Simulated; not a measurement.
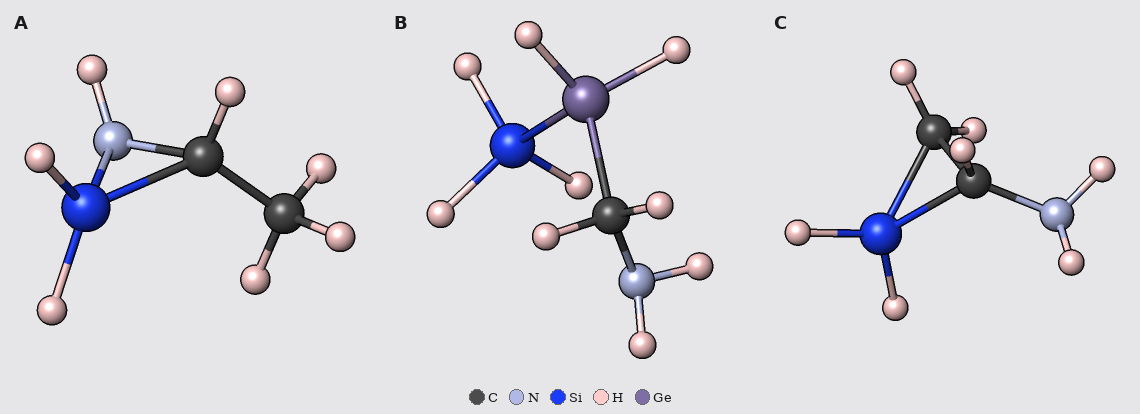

```sh
dft run in.yaml --threads 2 --pin off --events-out ev --progress --plain --max-ram 4352MiB
```

```yaml
crystal:
  periodic: [false, false, false]
  atoms:
    - {symbol: N, position_ang: [-1.337217, 0.826076, -0.314151]}
    - {symbol: C, position_ang: [0.048130, 0.587387, -0.015126]}
    - {symbol: C, position_ang: [0.296138, -0.519690, 1.025200]}
    - {symbol: Si, position_ang: [0.844954, -0.955872, -0.685052]}
    - {symbol: H, position_ang: [-1.450353, 1.288254, -1.205983]}
    - {symbol: H, position_ang: [-1.773953, 1.401479, 0.397493]}
    - {symbol: H, position_ang: [0.701428, 1.454152, 0.118637]}
    - {symbol: H, position_ang: [1.025095, -0.311653, 1.801261]}
    - {symbol: H, position_ang: [-0.607948, -0.996975, 1.390622]}
    - {symbol: H, position_ang: [2.288737, -0.939911, -1.005460]}
    - {symbol: H, position_ang: [0.030288, -1.890147, -1.486841]}
basis:
  gaussian: {orbitals: "def2-QZVPP.json"}
correlation: {method: mp2}
```

Question: Which panel shows the molecule in this file?

Answer: C. The file holds C2H7NSi, `N[C@H]1C[SiH2]1`.

Cost: 3 timed runs behind this (inputs of 11 to 13 atoms) took 17 to 33 s of wall time each, on 2 to 4 threads of Arm Neoverse V1 or Arm Neoverse V2. Of these: MP2/def2-QZVPP single point, 33 s on 2 threads. The hosts were shared, and the program was a development build.
